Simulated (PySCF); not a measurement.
EPR calculation of C₂H₇FGeNO

System: C₂H₇FGeNO, multiplicity 2.
Method: UKS B3LYP, def2-TZVP-core on Ge, pcH-1 on C F H N O, non-relativistic, mean-field spin-orbit, GIAO (PySCF 2.14.0).

It belongs to a series of runs on one base structure; here: H added to acyl C.

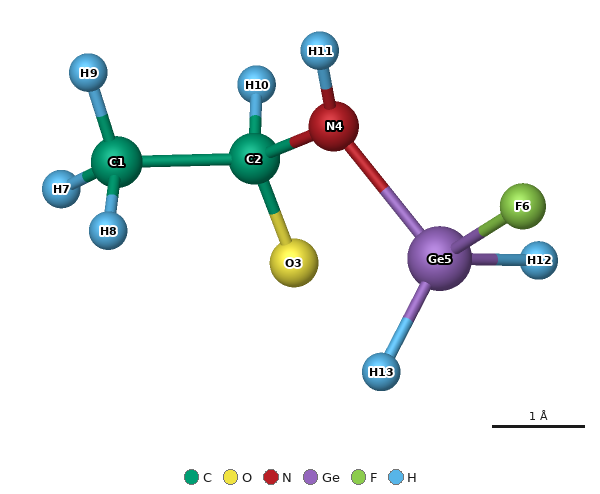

The input geometry (ball-and-stick view, seen at a tilt; atoms are numbered from 1 in the order of the input). Sticks mark near contacts.

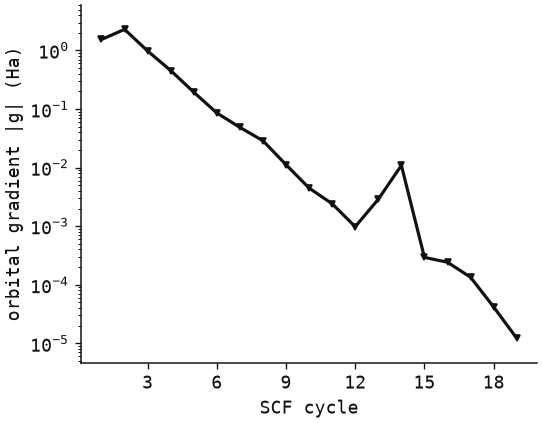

Convergence of the self-consistent field: orbital gradient |g| against the SCF cycle. All cycles printed in the log are drawn one after another.

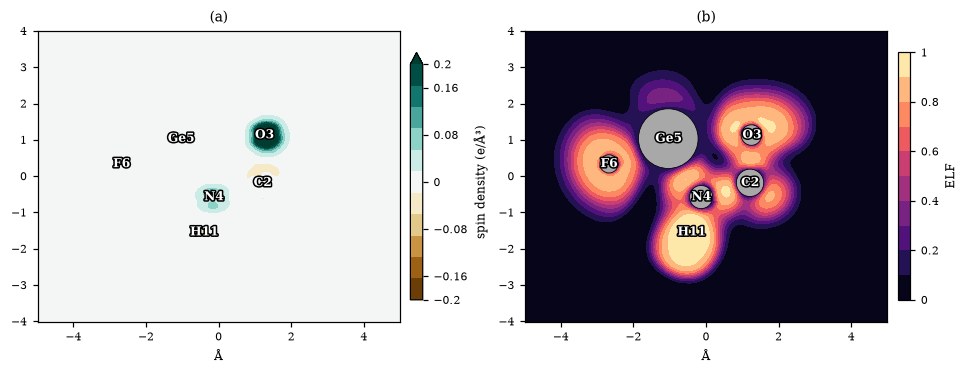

(a) spin density; (b) electron localisation function on the plane of atoms Ge5, N4 and H11. Grey discs, where drawn, cover atomic cores. C–N (1.41 Å): the ELF peaks at about 0.90 between the atoms (localised, shared-pair bonding). Ge–F (1.78 Å): the ELF peaks at about 0.80 in the valence shell of F, 0.5 Å from its nucleus, and is about 0.25 at the midpoint. Ge–N (1.84 Å): the ELF peaks at about 0.90 in the valence shell of N, 0.6 Å from its nucleus, and is about 0.50 at the midpoint. The unpaired spin (1 electron) lies mostly on O3 (about 0.4), N4 (about 0.2), H10 (about 0.1), C1 (about 0.1) and C2 (about 0.1), in electrons by Hirshfeld's partition.

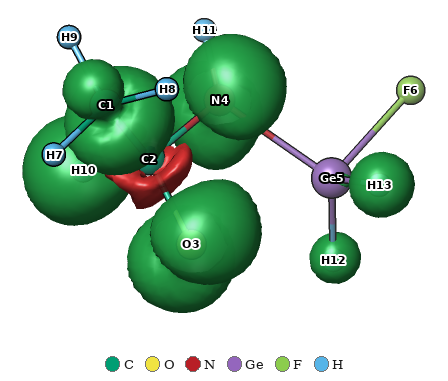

Isosurfaces of the spin density (α minus β) at +0.02 (green) and −0.02 e/Å³ (red), seen at a tilt. The unpaired spin (1 electron) lies mostly on O3 (about 0.4), N4 (about 0.2), H10 (about 0.1), C1 (about 0.1) and C2 (about 0.1), in electrons by Hirshfeld's partition.

These pictures come from the run below.

## Input file
```
{"job": {"kind": "epr", "basis": "pcH-1"}, "charge": 0, "multiplicity": 2}
C     -1.853277     0.013478     0.294963
C     -0.553346    -0.461604    -0.421137
O      0.065199    -1.444146     0.198926
N      0.378405     0.586152    -0.601845
Ge     1.881327    -0.038093     0.267363
F      2.864663     1.423971     0.028542
H     -2.513090    -0.838705     0.417877
H     -1.567660     0.395984     1.270455
H     -2.340398     0.789085    -0.287395
H     -0.917248    -0.805383    -1.420877
H      0.121256     1.460664    -1.031546
H      2.681857    -1.042079    -0.487761
H      1.747924    -0.038837     1.754708
```

The first line tells a small driver script what to run in PySCF; the rest is the geometry in Å.

Launched with:
```bash
OMP_NUM_THREADS=1 python <driver script> task.json out
```

## Output
```
UKS, coarse grid
  cycle   1  E = -2386.99821852  |g| = 1.54e+00
  cycle   2  E = -2385.26118448  |g| = 2.29e+00
  cycle   3  E = -2386.91535294  |g| = 9.79e-01
  cycle   4  E = -2387.23172749  |g| = 4.54e-01
  cycle   5  E = -2387.28662921  |g| = 1.94e-01
  cycle   6  E = -2387.30087707  |g| = 8.56e-02
  cycle   7  E = -2387.30274933  |g| = 4.86e-02
  cycle   8  E = -2387.30343598  |g| = 2.87e-02
  cycle   9  E = -2387.30376204  |g| = 1.12e-02
  cycle  10  E = -2387.30381241  |g| = 4.47e-03
  cycle  11  E = -2387.30382006  |g| = 2.41e-03
  cycle  12  E = -2387.30382238  |g| = 9.80e-04
UKS, final grid
  cycle   1  E = -2387.30392997  |g| = 2.88e-03
  cycle   2  E = -2387.30388564  |g| = 1.09e-02
  cycle   3  E = -2387.30393350  |g| = 2.93e-04
  cycle   4  E = -2387.30393352  |g| = 2.42e-04
  cycle   5  E = -2387.30393354  |g| = 1.34e-04
  cycle   6  E = -2387.30393355  |g| = 4.17e-05
  cycle   7  E = -2387.30393356  |g| = 1.22e-05
E = -2387.30393356 Eh   <S^2> = 0.7548 (exact 0.7500)
g shifts (ppm)      1          2          3
  rmc          -241       -241       -241
  gc              6         41         44
  oz_so          27       4227      15868
  total        -208       4027      15671
hyperfine (MHz)  atom isotope    a_iso     a_fc   dipolar eigenvalues
    0   13C     121.79     121.80    -15.27    -14.89     30.17
    1   13C     -55.14     -55.30     -7.12     -2.28      9.40
    2   17O     -30.61     -29.09   -136.45     67.72     68.74
    3   14N       9.25       9.11    -12.56    -12.13     24.69
    4  73Ge      14.13      14.27     -0.50      0.20      0.30
    5   19F      -7.84      -7.74     -1.87     -0.46      2.33
    6    1H      -7.72      -7.73     -7.38     -2.57      9.95
    7    1H      -3.42      -3.42     -7.61     -1.94      9.56
    8    1H      -5.54      -5.55     -7.32     -2.81     10.13
    9    1H     399.13     399.11     -7.31     -4.62     11.93
   10    1H     -18.94     -19.03    -14.35     -5.21     19.56
   11    1H      51.40      51.41     -2.43     -1.48      3.91
   12    1H      76.95      76.95     -2.36     -1.30      3.67
```

## Summary

| quantity | value |
| --- | --- |
| outcome | converged |
| total energy | −2387.303934 hartree |
| ⟨S²⟩ | 0.755 |
| isotropic g | 2.0088 |
| hardware | 1 CPU thread, shared host |
| wall time | 2.4 min |
| peak memory | 1.1 GiB |

Hardware used: one thread of Arm Neoverse V1. The machine was shared with other jobs.
